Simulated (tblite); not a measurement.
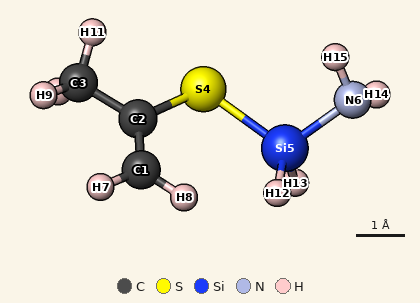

The structure as given in the input (ball-and-stick view, seen at a tilt; atoms are numbered from 1 in the order of the input). Bond lengths as drawn: C–C 1.33 to 1.48 Å, C–H 1.09 to 1.11 Å, C–S 1.79 Å, H–N 1.04 to 1.05 Å, H–Si 1.45 to 1.47 Å, N–Si 1.80 Å and S–Si 2.16 Å.

**Geometry relaxation of C3H9NSSi (part 1 of 2)**

- system: C3H9NSSi, SMILES C=C(C)S[SiH2]N
- method: GFN2-xTB geometry optimisation, gas phase (tblite 0.8.0)

It belongs to a series of runs on one base structure; here: H on Si replaced by NH2.

## Input
```
{"job": {"kind": "relax", "xc": "GFN2-xTB", "basis": "xTB"}, "charge": 0, "multiplicity": 1}
C     -1.482200    -0.893500     0.264900
C     -1.240200     0.207800    -0.434300
C     -2.354200     1.100400    -0.820800
S      0.406400     0.711300    -0.941400
Si     1.867100    -0.717800    -0.255400
N      3.243200     0.147500     0.524900
H     -2.500400    -1.179200     0.565000
H     -0.695900    -1.572200     0.583500
H     -3.296400     0.896600    -0.299100
H     -2.511700     0.983300    -1.917500
H     -1.971200     2.134100    -0.685000
H      1.328900    -1.671000     0.693400
H      2.350700    -1.442900    -1.445300
H      3.983700     0.227100    -0.206200
H      2.867700     1.076600     0.845600
```

The first line tells a small driver script what to run in tblite; the rest is the geometry in Å.

Launch command:
```bash
OMP_NUM_THREADS=1 python <driver script> task.json out
```

## Output
```
step      E/eV     max force
  0    -514.38465    2.033
  1    -514.56989    1.340
  2    -514.65803    0.877
  3    -514.68462    0.772
  4    -514.71770    0.340
  5    -514.72817    0.237
  6    -514.73415    0.197
  7    -514.73873    0.228
  8    -514.74388    0.224
  9    -514.74814    0.213
 10    -514.75128    0.169
 11    -514.75346    0.121
 12    -514.75537    0.165
 13    -514.75734    0.149
 14    -514.75902    0.087
 15    -514.76023    0.117
 16    -514.76122    0.110
 17    -514.76202    0.086
 18    -514.76258    0.059
 19    -514.76303    0.064
 20    -514.76350    0.092
 21    -514.76408    0.097
 22    -514.76471    0.070
 23    -514.76528    0.058
 24    -514.76579    0.057
 25    -514.76638    0.078
 26    -514.76709    0.092
 27    -514.76778    0.073
 28    -514.76840    0.059
 29    -514.76904    0.067
 30    -514.76986    0.089
 31    -514.77092    0.117
 32    -514.77208    0.106
 33    -514.77309    0.086
 34    -514.77392    0.097
 35    -514.77484    0.100
 36    -514.77618    0.110
 37    -514.77838    0.140
 38    -514.78192    0.161
 39    -514.78699    0.208
 40    -514.79285    0.175
 41    -514.79834    0.198
 42    -514.79963    0.280
 43    -514.80214    0.390
 44    -514.80988    0.151
 45    -514.81381    0.170
 46    -514.81142    0.643
 47    -514.82549    0.196
 48    -514.83084    0.308
 49    -514.78720    1.409
 50    -514.83736    0.167
 51    -514.84136    0.166
 52    -514.81903    1.135
 53    -514.85157    0.138
 54    -514.85644    0.136
 55    -514.86254    0.522
 56    -514.87126    0.172
 57    -514.87668    0.186
 58    -514.88977    0.330
 59    -514.89293    0.262
 60    -514.89916    0.147
 61    -514.90126    0.161
 62    -514.90259    0.254
 63    -514.90385    0.106
 64    -514.90490    0.047
 65    -514.90537    0.059
 66    -514.90579    0.055
 67    -514.90643    0.054
 68    -514.90714    0.053
 69    -514.90774    0.052
 70    -514.90813    0.049
 71    -514.90845    0.046
 72    -514.90886    0.044
 73    -514.90937    0.053
 74    -514.90994    0.052
 75    -514.91044    0.050
 76    -514.91082    0.046
 77    -514.91110    0.036
 78    -514.91136    0.055
 79    -514.91164    0.043
 80    -514.91201    0.045
 81    -514.91237    0.046
 82    -514.91268    0.043
 83    -514.91297    0.069
 84    -514.91327    0.067
 85    -514.91357    0.063
 86    -514.91379    0.034
 87    -514.91389    0.024
 88    -514.91393    0.012
 89    -514.91396    0.011
 90    -514.91400    0.015
 91    -514.91403    0.021
 92    -514.91407    0.021
 93    -514.91411    0.023
 94    -514.91415    0.019
 95    -514.91419    0.014
 96    -514.91422    0.019
 97    -514.91425    0.017
 98    -514.91427    0.013
 99    -514.91429    0.012
100    -514.91431    0.013
101    -514.91434    0.012
102    -514.91438    0.017
103    -514.91444    0.020
104    -514.91448    0.020
105    -514.91452    0.017
106    -514.91456    0.014
107    -514.91462    0.016
108    -514.91468    0.015
109    -514.91472    0.014
110    -514.91475    0.016
111    -514.91478    0.016
112    -514.91484    0.019
113    -514.91490    0.019
114    -514.91495    0.014
115    -514.91497    0.009
```

## Trajectory as extended XYZ (Å, eV, eV/Å), 15 of the 116 frames kept, from step=0 to step=115
```
15
Properties=species:S:1:pos:R:3:forces:R:3 step=0 energy=-514.38465
C    -1.4822   -0.8935    0.2649    0.0010  -0.4900   0.2830
C    -1.2402    0.2078   -0.4343   -0.0190  -0.9940   0.6820
C    -2.3542    1.1004   -0.8208    0.4610   1.0210  -1.2160
S     0.4064    0.7113   -0.9414   -0.5730   0.1610   0.0450
Si    1.8671   -0.7178   -0.2554    1.3400   0.0360   0.3650
N     3.2432    0.1475    0.5249   -1.4480   0.1940  -1.4140
H    -2.5004   -1.1792    0.5650    0.6450   0.2930  -0.2340
H    -0.6959   -1.5722    0.5835   -0.4340   0.1770  -0.1210
H    -3.2964    0.8966   -0.2991    0.5360   0.1570  -0.0760
H    -2.5117    0.9833   -1.9175   -0.1030   0.1240   0.5990
H    -1.9712    2.1341   -0.6850   -0.7090  -0.4000   0.0550
H     1.3289   -1.6710    0.6934    0.0350   0.0900   0.1510
H     2.3507   -1.4429   -1.4453   -0.1280   0.2270   0.1860
H     3.9837    0.2271   -0.2062   -0.6960   0.4380   1.1880
H     2.8677    1.0766    0.8456    1.0910  -1.0340  -0.4940
15
Properties=species:S:1:pos:R:3:forces:R:3 step=8 energy=-514.74388
C    -1.4896   -0.9284    0.2830   -0.0240   0.1010  -0.0780
C    -1.2435    0.1716   -0.4133   -0.0630  -0.0030   0.0260
C    -2.3177    1.1203   -0.8582   -0.0050  -0.0880   0.1010
S     0.3735    0.6986   -0.9168   -0.0900   0.0250  -0.0070
Si    1.8635   -0.7362   -0.2777    0.1760  -0.1390   0.0090
N     3.1548    0.1690    0.4082    0.0210   0.0570  -0.0690
H    -2.4975   -1.1752    0.5656   -0.0480  -0.0170   0.0120
H    -0.7223   -1.6099    0.5949   -0.0870  -0.0370  -0.0010
H    -3.2354    0.9181   -0.3090   -0.0100   0.0060  -0.0540
H    -2.5100    0.9992   -1.9242    0.0480   0.0110   0.0200
H    -2.0216    2.1529   -0.6838    0.0590  -0.0400  -0.0190
H     1.3459   -1.6521    0.7378    0.0980   0.1490  -0.0650
H     2.3460   -1.4358   -1.4670   -0.0930   0.0500   0.0690
H     4.0040    0.2671   -0.1221    0.0460  -0.0470   0.0200
H     2.9454    1.0488    0.8551   -0.0280  -0.0280   0.0350
15
Properties=species:S:1:pos:R:3:forces:R:3 step=16 energy=-514.76122
C    -1.5226   -0.9421    0.2849   -0.0020   0.0040  -0.0070
C    -1.2568    0.1595   -0.3982   -0.0290  -0.0170  -0.0230
C    -2.3154    1.1162   -0.8518   -0.0070  -0.0130   0.0100
S     0.3598    0.6838   -0.9058   -0.0660   0.0850  -0.0220
Si    1.8831   -0.7250   -0.2942    0.0460  -0.0770   0.0230
N     3.1665    0.2008    0.3580    0.0240  -0.0160   0.0330
H    -2.5357   -1.1735    0.5649   -0.0260  -0.0140  -0.0040
H    -0.7699   -1.6415    0.5921   -0.0120  -0.0410   0.0160
H    -3.2495    0.9252   -0.3288    0.0060   0.0170  -0.0030
H    -2.4839    0.9995   -1.9219    0.0260   0.0090  -0.0130
H    -1.9994    2.1421   -0.6766   -0.0070   0.0000   0.0160
H     1.3872   -1.6005    0.7567   -0.0150  -0.0030   0.0140
H     2.3149   -1.4383   -1.4870   -0.0020   0.0100   0.0050
H     4.0602    0.2628   -0.0938    0.0150   0.0110  -0.0200
H     2.9572    1.0391    0.8741    0.0500   0.0440  -0.0260
15
Properties=species:S:1:pos:R:3:forces:R:3 step=25 energy=-514.76638
C    -1.5423   -0.9579    0.2795   -0.0030   0.0110  -0.0010
C    -1.2668    0.1463   -0.3964   -0.0070   0.0090   0.0060
C    -2.3170    1.1137   -0.8516    0.0210  -0.0030   0.0130
S     0.3539    0.6843   -0.8890   -0.0620   0.0470   0.0090
Si    1.8933   -0.7140   -0.2807    0.0080  -0.0730   0.0250
N     3.1942    0.1965    0.3695    0.0010   0.0200  -0.0260
H    -2.5588   -1.1837    0.5532   -0.0350   0.0030  -0.0270
H    -0.8043   -1.6702    0.5951    0.0390   0.0060  -0.0190
H    -3.2609    0.9305   -0.3425    0.0310  -0.0270  -0.0340
H    -2.4646    1.0145   -1.9270   -0.0090  -0.0070   0.0130
H    -1.9966    2.1354   -0.6598    0.0090   0.0060   0.0210
H     1.3880   -1.5822    0.7724    0.0070   0.0100   0.0090
H     2.3047   -1.4279   -1.4825    0.0050   0.0170   0.0390
H     4.0740    0.2593   -0.1115    0.0090  -0.0380  -0.0360
H     2.9988    1.0632    0.8437   -0.0140   0.0210   0.0070
15
Properties=species:S:1:pos:R:3:forces:R:3 step=33 energy=-514.77309
C    -1.5753   -0.9778    0.2624    0.0250  -0.0350  -0.0340
C    -1.2790    0.1363   -0.3859    0.0070   0.0090   0.0240
C    -2.3126    1.1126   -0.8464   -0.0240   0.0170  -0.0100
S     0.3450    0.6984   -0.8222    0.0450   0.0450   0.0030
Si    1.8870   -0.7041   -0.2355    0.0350  -0.0280   0.0060
N     3.2169    0.2172    0.3343   -0.0020   0.0020  -0.0080
H    -2.6008   -1.2082    0.4958   -0.0130  -0.0110  -0.0090
H    -0.8442   -1.6970    0.5748    0.0570  -0.0400   0.0270
H    -3.2708    0.9067   -0.3785   -0.0330   0.0160   0.0060
H    -2.4237    1.0434   -1.9272   -0.0060   0.0160  -0.0370
H    -1.9944    2.1252   -0.6114   -0.0440   0.0390   0.0140
H     1.3930   -1.5550    0.8396    0.0300   0.0300  -0.0210
H     2.2989   -1.4102   -1.4418   -0.0560  -0.0530   0.0390
H     4.0874    0.2138   -0.1680   -0.0100   0.0020   0.0170
H     3.0683    1.1066    0.7825   -0.0090  -0.0100  -0.0160
15
Properties=species:S:1:pos:R:3:forces:R:3 step=41 energy=-514.79834
C    -1.5916   -1.0409    0.1484   -0.0350   0.1090   0.1020
C    -1.2903    0.1523   -0.3408   -0.0350  -0.0470  -0.0440
C    -2.3251    1.1236   -0.8227   -0.0560   0.0680  -0.0190
S     0.3466    0.8026   -0.5579    0.0410  -0.0470   0.0090
Si    1.8691   -0.6777   -0.1176    0.0630   0.0630   0.0330
N     3.2546    0.2867    0.1626   -0.0020  -0.0760  -0.0440
H    -2.6297   -1.3101    0.2548    0.0250  -0.0990  -0.0120
H    -0.8676   -1.7520    0.5014    0.0320   0.0140  -0.0740
H    -3.3313    0.8565   -0.5036    0.0970  -0.1500   0.0410
H    -2.3094    1.1537   -1.9126    0.0320   0.0680   0.0200
H    -2.1058    2.1225   -0.4505    0.0670   0.0060  -0.0530
H     1.4763   -1.4455    1.0610   -0.0220   0.0460   0.0360
H     2.1480   -1.5515   -1.2538   -0.1200   0.0830  -0.0020
H     4.1371    0.0851   -0.2766   -0.1120   0.0980   0.1300
H     3.2147    1.2027    0.5803    0.0260  -0.1370  -0.1230
15
Properties=species:S:1:pos:R:3:forces:R:3 step=49 energy=-514.78720
C    -1.5813   -1.0597    0.0511    0.0390   0.0720  -0.2320
C    -1.2924    0.1933   -0.2927   -0.0160  -0.3320   0.0360
C    -2.3272    1.1514   -0.7985   -0.0330  -0.0460   0.0060
S     0.3424    0.8931   -0.2349   -0.1310  -0.1300  -0.0590
Si    1.8363   -0.6656    0.0128    0.2580   0.2730  -0.0410
N     3.2181    0.3630   -0.1892    1.0880  -0.7640   0.0990
H    -2.5882   -1.4628   -0.0343    0.3130   0.2450   0.0660
H    -0.8190   -1.7547    0.3600   -0.0380   0.0100   0.0740
H    -3.3175    0.7152   -0.6273    0.1840   0.2900  -0.0850
H    -2.1799    1.3181   -1.8699   -0.0500  -0.0640   0.1330
H    -2.2381    2.1268   -0.3122   -0.0600  -0.2350   0.0140
H     1.6147   -1.2668    1.3406    0.0560   0.0480  -0.1470
H     1.8553   -1.7042   -1.0341   -0.0590   0.3750   0.1970
H     4.1785   -0.0429   -0.2685   -1.3590   0.3620   0.0830
H     3.2940    1.2039    0.3693   -0.1930  -0.1040  -0.1430
15
Properties=species:S:1:pos:R:3:forces:R:3 step=57 energy=-514.87668
C    -1.5518   -1.0766    0.0168    0.0520  -0.0010   0.0050
C    -1.2815    0.1784   -0.3067    0.0490   0.0060  -0.0480
C    -2.3184    1.1390   -0.7993   -0.0060   0.0260   0.0170
S     0.3351    0.9049   -0.2281   -0.0400   0.0510  -0.0220
Si    1.8285   -0.6341    0.0500   -0.0490   0.0340  -0.0160
N     3.2332    0.3234   -0.1834   -0.1380   0.0380   0.1190
H    -2.5567   -1.4605   -0.0529    0.0510   0.0110   0.0050
H    -0.7915   -1.7554    0.3551    0.0100  -0.0870   0.0290
H    -3.3127    0.7273   -0.6418   -0.0020   0.0100  -0.0620
H    -2.1699    1.3337   -1.8634   -0.0120  -0.0200   0.0880
H    -2.2421    2.0906   -0.2754    0.0510  -0.0310  -0.0050
H     1.6149   -1.2457    1.3666    0.0340   0.0400  -0.0100
H     1.7788   -1.6399   -1.0005   -0.0210   0.0530  -0.0400
H     4.1469   -0.0851   -0.2651   -0.0030  -0.0970   0.0410
H     3.2828    1.2080    0.3005    0.0230  -0.0310  -0.1020
```

Time and hardware: the GFN2-xTB geometry optimisation behind this (15 atoms in its input) took 1.2 s (wall time) on one thread of Arm Neoverse N1, with a peak memory of 0.18 GiB. The host was shared, so the time is rough.
